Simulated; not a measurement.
Run report: Si5H12O4, molecular dynamics (part 3 of 5)

Si5H12O4; RHF/STO-3G. It belongs to a series of runs on one base structure; here: dynamics from the last frame of an earlier run.

Geometry of the input (Å):
```
Si -0.7212  -0.5007  0.1456
O  -0.6671  -0.9269  1.7607
Si -0.8389  0.2621  3.0009
H  -2.1663  0.0561  3.4945
H  0.1065  -0.1616  4.1454
H  -0.6613  1.4471  2.1561
O  0.7994  -0.2454  -0.3203
Si 2.1170  -1.1238  -0.5991
H  1.9385  -2.3359  -1.3377
H  3.1026  -0.2160  -1.2621
H  2.7446  -1.5896  0.5683
O  -1.7764  0.7807  -0.0322
Si -2.3027  1.6469  -1.2920
H  -3.4313  0.9944  -1.8392
H  -2.5792  2.9764  -0.8339
H  -1.2677  1.7318  -2.2835
O  -1.0173  -1.9246  -0.6938
Si -1.5850  -3.2918  -0.0003
H  -0.6031  -3.9590  0.7557
H  -2.6687  -3.0052  0.8921
H  -1.9892  -4.1499  -1.1108
```

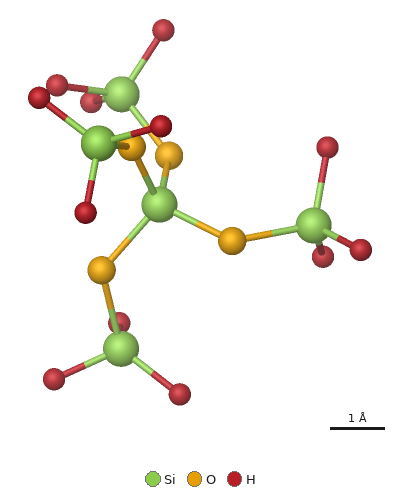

**Figure 1.** The geometry at step 44 of the log (ball-and-stick view, seen at an oblique angle).

Trajectory as extended XYZ, continued
```
21
Properties=species:S:1:pos:R:3:forces:R:3 step=28 time_fs=14.0 energy=-47090.83930 temperature=873.0
Si   -0.6312   -0.5365    0.1747   -1.1880  -0.7337  -0.1260
O    -0.7233   -0.8278    1.7732    1.0417  -1.0380  -0.2737
Si   -0.8444    0.2645    3.0034   -1.2538  -0.5777  -1.7330
H    -2.1548   -0.0164    3.4993    0.1478   0.6461   0.5513
H     0.1243    0.1332    4.0106    0.4714  -0.1137   0.3652
H    -0.7431    1.5013    2.3170   -0.0551   0.7204   0.7793
O     0.8420   -0.1709   -0.3394   -0.1005   0.2000  -0.7692
Si    2.1277   -1.1707   -0.6681   -1.1621   0.7454   2.9694
H     1.9833   -2.3329   -1.4995   -0.0355   0.3548   0.2594
H     2.9994   -0.2119   -1.0938    1.8121   0.6648  -1.4995
H     2.5534   -1.3915    0.7065    0.2172  -1.1237  -0.9787
O    -1.7360    0.6338   -0.0021   -0.5528   1.5783  -1.9751
Si   -2.2929    1.6456   -1.2938    1.6771  -2.0310   1.8934
H    -3.4389    0.8817   -1.8283    0.4264   1.6023   0.5962
H    -2.3821    3.0175   -0.6323   -0.4067  -2.0922  -1.6316
H    -1.3066    1.5456   -2.3771   -0.7161   0.7430   0.8207
O    -0.9588   -1.9022   -0.7083   -1.0962  -0.9457   1.6198
Si   -1.6476   -3.3305   -0.0446    1.8035   2.3659  -0.0116
H    -0.6253   -3.9992    0.7034   -0.0903  -0.3239  -0.5370
H    -2.6280   -3.0700    0.9437   -0.6016   0.0737  -0.2544
H    -2.1116   -4.0095   -1.1849   -0.3385  -0.7150  -0.0650
21
Properties=species:S:1:pos:R:3:forces:R:3 step=31 time_fs=15.5 energy=-47090.82463 temperature=867.0
Si   -0.6282   -0.5454    0.1751   -0.8255  -0.2849   0.2039
O    -0.7256   -0.8164    1.7815    1.2085  -1.5822  -1.1420
Si   -0.8433    0.2562    2.9962   -1.9228   0.3143  -1.3707
H    -2.1559   -0.0163    3.5061    0.3061   0.5952   0.5011
H     0.1193    0.1707    3.9862    0.9253  -0.3155   0.8540
H    -0.7520    1.5145    2.3474   -0.1001   0.6076   0.6296
O     0.8447   -0.1566   -0.3458   -0.2491  -0.0844  -0.7142
Si    2.1304   -1.1713   -0.6679   -1.5162   0.6058   2.9198
H     1.9866   -2.3312   -1.5179   -0.0094   0.5189   0.4590
H     2.9959   -0.2136   -1.0857    2.0412   0.8291  -1.5663
H     2.5346   -1.3796    0.7162    0.2683  -1.2071  -1.0138
O    -1.7282    0.6189   -0.0060   -0.7643   1.8177  -2.0264
Si   -2.2842    1.6432   -1.2898    1.3396  -2.5168   1.9691
H    -3.4386    0.8831   -1.8236    0.4939   1.6626   0.6643
H    -2.3646    2.9967   -0.6277   -0.4274  -1.7586  -1.5104
H    -1.3228    1.5316   -2.3759   -0.4222   0.7759   0.5919
O    -0.9591   -1.8981   -0.6969   -1.0595  -1.2693   1.3145
Si   -1.6478   -3.3281   -0.0584    1.5510   2.3165   1.2170
H    -0.6220   -4.0110    0.6986   -0.3298  -0.1386  -0.7838
H    -2.6399   -3.0743    0.9564   -0.0869  -0.0163  -0.7737
H    -2.1259   -3.9965   -1.1840   -0.4206  -0.8698  -0.4228
21
Properties=species:S:1:pos:R:3:forces:R:3 step=33 time_fs=16.5 energy=-47090.80954 temperature=860.8
Si   -0.6267   -0.5515    0.1755   -0.5966   0.0668   0.3788
O    -0.7263   -0.8099    1.7862    1.3021  -1.9333  -1.7067
Si   -0.8434    0.2508    2.9908   -2.2809   0.9233  -1.0388
H    -2.1562   -0.0156    3.5112    0.3931   0.5507   0.4618
H     0.1171    0.1953    3.9708    1.1742  -0.4334   1.1186
H    -0.7580    1.5241    2.3683   -0.1382   0.5081   0.5214
O     0.8463   -0.1471   -0.3507   -0.3781  -0.2699  -0.6589
Si    2.1315   -1.1713   -0.6665   -1.6458   0.5807   2.7759
H     1.9888   -2.3295   -1.5296    0.0022   0.6252   0.5961
H     2.9960   -0.2138   -1.0822    2.1061   0.8537  -1.5598
H     2.5225   -1.3730    0.7215    0.3057  -1.2569  -0.9961
O    -1.7235    0.6104   -0.0102   -0.8341   1.8755  -1.9817
Si   -2.2777    1.6406   -1.2863    1.0894  -2.7994   1.9566
H    -3.4379    0.8861   -1.8196    0.5153   1.6770   0.6980
H    -2.3534    2.9806   -0.6265   -0.4387  -1.4856  -1.3968
H    -1.3342    1.5233   -2.3744   -0.2101   0.7868   0.4165
O    -0.9601   -1.8964   -0.6882   -1.0097  -1.4274   1.0889
Si   -1.6473   -3.3256   -0.0672    1.3385   2.1765   1.9450
H    -0.6202   -4.0190    0.6945   -0.4645  -0.0222  -0.9254
H    -2.6480   -3.0771    0.9640    0.2256  -0.0605  -1.0836
H    -2.1360   -3.9889   -1.1840   -0.4552  -0.9356  -0.6098
21
Properties=species:S:1:pos:R:3:forces:R:3 step=36 time_fs=18.0 energy=-47090.79777 temperature=856.0
Si   -0.6247   -0.5606    0.1762   -0.2974   0.6480   0.5344
O    -0.7257   -0.8025    1.7913    1.4079  -2.3944  -2.4386
Si   -0.8450    0.2433    2.9820   -2.6296   1.8038  -0.4247
H    -2.1561   -0.0135    3.5197    0.4861   0.4683   0.3966
H     0.1158    0.2314    3.9499    1.4258  -0.5922   1.3836
H    -0.7673    1.5393    2.4007   -0.2073   0.3331   0.3419
O     0.8482   -0.1332   -0.3586   -0.5937  -0.5365  -0.5555
Si    2.1322   -1.1711   -0.6627   -1.6735   0.6629   2.4036
H     1.9921   -2.3258   -1.5460    0.0092   0.7698   0.7999
H     2.9999   -0.2125   -1.0798    2.0638   0.7559  -1.4722
H     2.5048   -1.3655    0.7276    0.3640  -1.3216  -0.9098
O    -1.7175    0.5996   -0.0186   -0.8239   1.7980  -1.7920
Si   -2.2674    1.6348   -1.2798    0.6945  -3.1461   1.8329
H    -3.4359    0.8935   -1.8124    0.5068   1.6568   0.7291
H    -2.3374    2.9539   -0.6272   -0.4528  -1.0050  -1.1801
H    -1.3516    1.5122   -2.3714    0.1179   0.7873   0.1307
O    -0.9628   -1.8953   -0.6741   -0.8917  -1.5479   0.7338
Si   -1.6456   -3.3204   -0.0790    0.9473   1.7889   2.8291
H    -0.6184   -4.0311    0.6866   -0.6217   0.1343  -1.0932
H    -2.6597   -3.0814    0.9733    0.6300  -0.1004  -1.4695
H    -2.1518   -3.9791   -1.1849   -0.4617  -0.9630  -0.7802
21
Properties=species:S:1:pos:R:3:forces:R:3 step=39 time_fs=19.5 energy=-47090.81645 temperature=863.6
Si   -0.6229   -0.5691    0.1774   -0.0702   1.2471   0.5257
O    -0.7233   -0.7983    1.7931    1.4625  -2.7082  -2.9109
Si   -0.8487    0.2372    2.9729   -2.7088   2.5679   0.2618
H    -2.1548   -0.0103    3.5291    0.5264   0.3687   0.3283
H     0.1177    0.2662    3.9319    1.5030  -0.7429   1.4655
H    -0.7771    1.5553    2.4339   -0.2893   0.1436   0.1393
O     0.8494   -0.1200   -0.3674   -0.8078  -0.7817  -0.4371
Si    2.1316   -1.1703   -0.6570   -1.5179   0.8813   1.8703
H     1.9954   -2.3205   -1.5607    0.0032   0.8878   0.9924
H     3.0083   -0.2097   -1.0805    1.8658   0.5147  -1.2988
H     2.4879   -1.3609    0.7317    0.4223  -1.3725  -0.7586
O    -1.7126    0.5913   -0.0295   -0.6779   1.5221  -1.4535
Si   -2.2565    1.6265   -1.2718    0.2983  -3.3763   1.5698
H    -3.4328    0.9045   -1.8036    0.4444   1.5845   0.7345
H    -2.3225    2.9251   -0.6304   -0.4637  -0.4525  -0.9158
H    -1.3688    1.5028   -2.3681    0.4378   0.7707  -0.1637
O    -0.9666   -1.8963   -0.6590   -0.7158  -1.4952   0.3776
Si   -1.6433   -3.3138   -0.0886    0.4633   1.1858   3.4166
H    -0.6179   -4.0428    0.6764   -0.7209   0.2619  -1.1999
H    -2.6701   -3.0860    0.9795    0.9469  -0.1100  -1.7452
H    -2.1687   -3.9715   -1.1876   -0.4016  -0.8969  -0.7982
21
Properties=species:S:1:pos:R:3:forces:R:3 step=42 time_fs=21.0 energy=-47090.87030 temperature=885.6
Si   -0.6212   -0.5768    0.1790    0.0787   1.8010   0.3290
O    -0.7189   -0.7978    1.7910    1.4557  -2.8032  -3.0013
Si   -0.8544    0.2330    2.9640   -2.5064   3.1299   0.9095
H    -2.1525   -0.0064    3.5391    0.5097   0.2556   0.2631
H     0.1228    0.2994    3.9171    1.4052  -0.8992   1.3707
H    -0.7875    1.5716    2.4673   -0.3808  -0.0396  -0.0843
O     0.8494   -0.1078   -0.3767   -0.9920  -0.9963  -0.3147
Si    2.1299   -1.1689   -0.6499   -1.2198   1.2001   1.2202
H     1.9987   -2.3132   -1.5733   -0.0156   0.9725   1.1639
H     3.0207   -0.2057   -1.0840    1.5457   0.1744  -1.0572
H     2.4719   -1.3592    0.7342    0.4775  -1.4079  -0.5556
O    -1.7085    0.5850   -0.0423   -0.4118   1.0614  -0.9698
Si   -2.2454    1.6157   -1.2627   -0.0759  -3.4547   1.1555
H    -3.4287    0.9190   -1.7933    0.3239   1.4600   0.7121
H    -2.3085    2.8953   -0.6355   -0.4711   0.1450  -0.6201
H    -1.3850    1.4950   -2.3652    0.7264   0.7402  -0.4415
O    -0.9715   -1.8994   -0.6433   -0.4791  -1.2458   0.0384
Si   -1.6405   -3.3063   -0.0957   -0.1077   0.3918   3.6960
H    -0.6190   -4.0541    0.6635   -0.7613   0.3533  -1.2411
H    -2.6784   -3.0908    0.9819    1.1714  -0.0943  -1.9040
H    -2.1864   -3.9657   -1.1920   -0.2726  -0.7441  -0.6688
21
Properties=species:S:1:pos:R:3:forces:R:3 step=44 time_fs=22.0 energy=-47090.91957 temperature=905.6
Si   -0.6201   -0.5811    0.1803    0.1380   2.1136   0.0926
O    -0.7149   -0.7995    1.7874    1.4133  -2.7230  -2.8116
Si   -0.8593    0.2316    2.9585   -2.2264   3.3591   1.2636
H    -2.1503   -0.0035    3.5462    0.4671   0.1748   0.2251
H     0.1279    0.3205    3.9089    1.2567  -1.0096   1.2273
H    -0.7949    1.5824    2.4895   -0.4446  -0.1483  -0.2418
O     0.8487   -0.1005   -0.3832   -1.0866  -1.1179  -0.2359
Si    2.1282   -1.1674   -0.6446   -0.9678   1.4428   0.7496
H     2.0009   -2.3071   -1.5803   -0.0345   1.0084   1.2622
H     3.0309   -0.2028   -1.0877    1.2867  -0.0796  -0.8698
H     2.4618   -1.3598    0.7352    0.5110  -1.4218  -0.4011
O    -1.7062    0.5817   -0.0516   -0.1813   0.6658  -0.5720
Si   -2.2380    1.6070   -1.2561   -0.3035  -3.4013   0.7940
H    -3.4256    0.9304   -1.7855    0.2104   1.3490   0.6811
H    -2.2998    2.8755   -0.6398   -0.4733   0.5480  -0.4171
H    -1.3949    1.4908   -2.3637    0.8907   0.7135  -0.6037
O    -0.9751   -1.9024   -0.6329   -0.2903  -0.9712  -0.1721
Si   -1.6387   -3.3011   -0.0988   -0.5238  -0.2160   3.7214
H    -0.6206   -4.0611    0.6535   -0.7568   0.3911  -1.2320
H    -2.6825   -3.0941    0.9812    1.2688  -0.0731  -1.9443
H    -2.1986   -3.9628   -1.1957   -0.1539  -0.6044  -0.5155
21
Properties=species:S:1:pos:R:3:forces:R:3 step=47 time_fs=23.5 energy=-47090.99488 temperature=936.3
Si   -0.6182   -0.5862    0.1821    0.1806   2.4573  -0.3995
O    -0.7072   -0.8052    1.7789    1.2911  -2.3886  -2.1518
Si   -0.8680    0.2316    2.9510   -1.6265   3.4643   1.6218
H    -2.1462    0.0012    3.5571    0.3603   0.0497   0.1811
H     0.1378    0.3503    3.8987    0.9434  -1.1809   0.9319
H    -0.8068    1.5984    2.5223   -0.5398  -0.2792  -0.4835
O     0.8464   -0.0907   -0.3931   -1.1725  -1.2619  -0.1285
Si    2.1250   -1.1643   -0.6362   -0.5492   1.8118   0.0347
H     2.0041   -2.2963   -1.5885   -0.0711   1.0303   1.3793
H     3.0484   -0.1987   -1.0947    0.8649  -0.4598  -0.5679
H     2.4476   -1.3633    0.7359    0.5535  -1.4267  -0.1593
O    -1.7028    0.5773   -0.0661    0.2152  -0.0260   0.1202
Si   -2.2272    1.5918   -1.2458   -0.6014  -3.1285   0.1330
H    -3.4205    0.9499   -1.7726   -0.0086   1.1440   0.6107
H    -2.2875    2.8469   -0.6468   -0.4704   1.1192  -0.1248
H    -1.4082    1.4857   -2.3627    1.0825   0.6650  -0.7935
O    -0.9807   -1.9079   -0.6174    0.0267  -0.4261  -0.4586
Si   -1.6364   -3.2936   -0.1011   -1.1654  -1.1819   3.5463
H    -0.6244   -4.0710    0.6362   -0.7053   0.4088  -1.1652
H    -2.6864   -3.0992    0.9767    1.3348  -0.0301  -1.9075
H    -2.2171   -3.9595   -1.2022    0.0573  -0.3609  -0.2188
21
Properties=species:S:1:pos:R:3:forces:R:3 step=50 time_fs=25.0 energy=-47091.04865 temperature=958.2
Si   -0.6163   -0.5894    0.1836    0.1908   2.6161  -1.0013
O    -0.6979   -0.8140    1.7674    1.1052  -1.8430  -1.1192
Si   -0.8780    0.2342    2.9447   -0.8729   3.3013   1.7585
H    -2.1413    0.0060    3.5685    0.2123  -0.0751   0.1568
H     0.1497    0.3774    3.8906    0.5674  -1.3481   0.5903
H    -0.8198    1.6137    2.5541   -0.6289  -0.3616  -0.7219
O     0.8426   -0.0827   -0.4033   -1.1796  -1.3533  -0.0409
Si    2.1214   -1.1597   -0.6278   -0.1218   2.1448  -0.6332
H     2.0072   -2.2832   -1.5936   -0.1152   1.0132   1.4536
H     3.0677   -0.1955   -1.1030    0.4400  -0.7985  -0.2622
H     2.4346   -1.3698    0.7363    0.5827  -1.4097   0.0675
O    -1.6992    0.5729   -0.0805    0.6279  -0.7758   0.8895
Si   -2.2168    1.5742   -1.2353   -0.8390  -2.5940  -0.6386
H    -3.4156    0.9719   -1.7584   -0.2801   0.9001   0.5135
H    -2.2763    2.8207   -0.6542   -0.4567   1.5948   0.1264
H    -1.4192    1.4820   -2.3633    1.2001   0.6057  -0.9013
O    -0.9864   -1.9139   -0.6025    0.3559   0.2072  -0.7062
Si   -1.6350   -3.2869   -0.1006   -1.7677  -2.1145   3.1495
H    -0.6297   -4.0800    0.6163   -0.6046   0.3759  -1.0395
H    -2.6875   -3.1043    0.9680    1.3005   0.0209  -1.7546
H    -2.2355   -3.9570   -1.2091    0.2839  -0.1064   0.1134
21
Properties=species:S:1:pos:R:3:forces:R:3 step=53 time_fs=26.5 energy=-47091.06585 temperature=965.2
Si   -0.6141   -0.5906    0.1844    0.1991   2.5654  -1.6136
O    -0.6870   -0.8254    1.7545    0.8733  -1.1694   0.1260
Si   -0.8886    0.2394    2.9398   -0.0455   2.9279   1.7124
H    -2.1359    0.0107    3.5802    0.0410  -0.1937   0.1526
H     0.1628    0.4017    3.8837    0.1758  -1.4960   0.2506
H    -0.8342    1.6283    2.5843   -0.7058  -0.3908  -0.9463
O     0.8371   -0.0764   -0.4135   -1.0992  -1.3866   0.0199
Si    2.1177   -1.1535   -0.6199    0.2813   2.4066  -1.1917
H     2.0100   -2.2679   -1.5957   -0.1643   0.9571   1.4785
H     3.0881   -0.1941   -1.1118    0.0446  -1.0641   0.0271
H     2.4228   -1.3794    0.7369    0.5944  -1.3675   0.2471
O    -1.6946    0.5675   -0.0936    0.9921  -1.4897   1.6677
Si   -2.2070    1.5546   -1.2254   -1.0096  -1.7951  -1.4578
H    -3.4112    0.9959   -1.7431   -0.5911   0.6288   0.3950
H    -2.2660    2.7980   -0.6613   -0.4278   1.9161   0.3128
H    -1.4275    1.4797   -2.3659    1.2424   0.5328  -0.9179
O    -0.9915   -1.9197   -0.5886    0.6531   0.8138  -0.9110
Si   -1.6350   -3.2818   -0.0978   -2.2515  -2.8901   2.5613
H    -0.6364   -4.0882    0.5943   -0.4605   0.2901  -0.8629
H    -2.6857   -3.1094    0.9556    1.1592   0.0750  -1.4860
H    -2.2532   -3.9547   -1.2158    0.4990   0.1292   0.4363
21
Properties=species:S:1:pos:R:3:forces:R:3 step=56 time_fs=28.0 energy=-47091.05133 temperature=959.3
Si   -0.6119   -0.5899    0.1839    0.2385   2.2903  -2.1046
O    -0.6749   -0.8383    1.7417    0.6219  -0.4562   1.3805
Si   -0.8993    0.2468    2.9362    0.7739   2.4201   1.5529
H    -2.1305    0.0149    3.5922   -0.1304  -0.3003   0.1634
H     0.1763    0.4227    3.8774   -0.1945  -1.6106  -0.0530
H    -0.8502    1.6420    2.6125   -0.7662  -0.3688  -1.1473
O     0.8302   -0.0721   -0.4236   -0.9267  -1.3584   0.0482
Si    2.1143   -1.1455   -0.6129    0.6399   2.5739  -1.5886
H     2.0124   -2.2505   -1.5945   -0.2159   0.8627   1.4491
H     3.1085   -0.1950   -1.1205   -0.2987  -1.2396   0.2850
H     2.4124   -1.3920    0.7380    0.5849  -1.2954   0.3498
O    -1.6888    0.5600   -0.1045    1.2261  -2.0427   2.3549
Si   -2.1980    1.5336   -1.2166   -1.1057  -0.7849  -2.2320
H    -3.4081    1.0212   -1.7269   -0.9200   0.3451   0.2640
H    -2.2567    2.7794   -0.6677   -0.3800   2.0436   0.4227
H    -1.4332    1.4785   -2.3705    1.2173   0.4431  -0.8473
O    -0.9958   -1.9244   -0.5759    0.8697   1.2654  -1.0680
Si   -1.6366   -3.2790   -0.0929   -2.5375  -3.3933   1.8025
H    -0.6440   -4.0958    0.5704   -0.2801   0.1528  -0.6466
H    -2.6815   -3.1144    0.9400    0.9031   0.1294  -1.1020
H    -2.2699   -3.9521   -1.2216    0.6806   0.3238   0.7162
21
Properties=species:S:1:pos:R:3:forces:R:3 step=58 time_fs=29.0 energy=-47091.03372 temperature=952.1
Si   -0.6103   -0.5883    0.1827    0.2985   1.9760  -2.2946
O    -0.6664   -0.8474    1.7342    0.4576   0.0067   2.1220
Si   -0.9061    0.2529    2.9345    1.2781   2.0423   1.4187
H    -2.1270    0.0174    3.6004   -0.2319  -0.3620   0.1741
H     0.1851    0.4348    3.8731   -0.4163  -1.6635  -0.2249
H    -0.8618    1.6508    2.6299   -0.7958  -0.3296  -1.2648
O     0.8248   -0.0702   -0.4304   -0.7605  -1.3050   0.0470
Si    2.1122   -1.1390   -0.6089    0.8483   2.6258  -1.7450
H     2.0138   -2.2379   -1.5920   -0.2507   0.7790   1.3980
H     3.1218   -0.1970   -1.1261   -0.4911  -1.3034   0.4342
H     2.4061   -1.4019    0.7391    0.5659  -1.2281   0.3646
O    -1.6840    0.5536   -0.1100    1.2639  -2.2510   2.7031
Si   -2.1925    1.5192   -1.2116   -1.1239  -0.0482  -2.6687
H    -3.4071    1.0385   -1.7158   -1.1347   0.1574   0.1759
H    -2.2509    2.7694   -0.6714   -0.3369   2.0159   0.4545
H    -1.4355    1.4782   -2.3745    1.1696   0.3727  -0.7594
O    -0.9981   -1.9267   -0.5682    0.9492   1.4265  -1.1436
Si   -1.6388   -3.2786   -0.0889   -2.5864  -3.5367   1.2124
H    -0.6494   -4.1007    0.5536   -0.1445   0.0359  -0.4873
H    -2.6775   -3.1175    0.9281    0.6660   0.1654  -0.7834
H    -2.2802   -3.9500   -1.2246    0.7753   0.4237   0.8672
21
Properties=species:S:1:pos:R:3:forces:R:3 step=61 time_fs=30.5 energy=-47091.01091 temperature=942.8
Si   -0.6076   -0.5849    0.1794    0.4634   1.3003  -2.2860
O    -0.6531   -0.8608    1.7253    0.2335   0.6510   2.9720
Si   -0.9155    0.2632    2.9328    1.9240   1.4582   1.2161
H    -2.1222    0.0204    3.6131   -0.3463  -0.4363   0.1857
H     0.1975    0.4500    3.8663   -0.6978  -1.7037  -0.4284
H    -0.8805    1.6632    2.6537   -0.8227  -0.2433  -1.4124
O     0.8160   -0.0689   -0.4404   -0.4382  -1.1740   0.0139
Si    2.1097   -1.1276   -0.6040    1.1107   2.6079  -1.8042
H     2.0154   -2.2176   -1.5857   -0.3021   0.6235   1.2735
H     3.1409   -0.2025   -1.1335   -0.7180  -1.3198   0.6188
H     2.3977   -1.4190    0.7414    0.5189  -1.0948   0.2997
O    -1.6754    0.5413   -0.1153    1.0769  -2.2223   2.9753
Si   -2.1849    1.4977   -1.2059   -1.0787   1.0433  -3.1277
H    -3.4077    1.0647   -1.6988   -1.4229  -0.1085   0.0527
H    -2.2429    2.7581   -0.6763   -0.2562   1.8214   0.4492
H    -1.4369    1.4785   -2.3820    1.0641   0.2522  -0.5841
O    -1.0003   -1.9284   -0.5580    0.9559   1.4137  -1.2124
Si   -1.6438   -3.2802   -0.0822   -2.4207  -3.4444   0.2271
H    -0.6578   -4.1079    0.5276    0.0724  -0.1681  -0.2382
H    -2.6705   -3.1219    0.9091    0.2131   0.2199  -0.2198
H    -2.2942   -3.9461   -1.2275    0.8708   0.5237   1.0290
```

Timing: a run of the calculation behind this (21 atoms in its input) took 7.6 min of wall time on one thread of Intel Xeon Platinum 8488C (Sapphire Rapids), with a peak memory of 0.24 GiB. Launch command: `dft run input.yaml --threads 1 --pin off --max-ram 2048MiB --backend cpu --events-out ev --progress --plain --runs-dir out`. The host was shared with other jobs. The program was a development build.
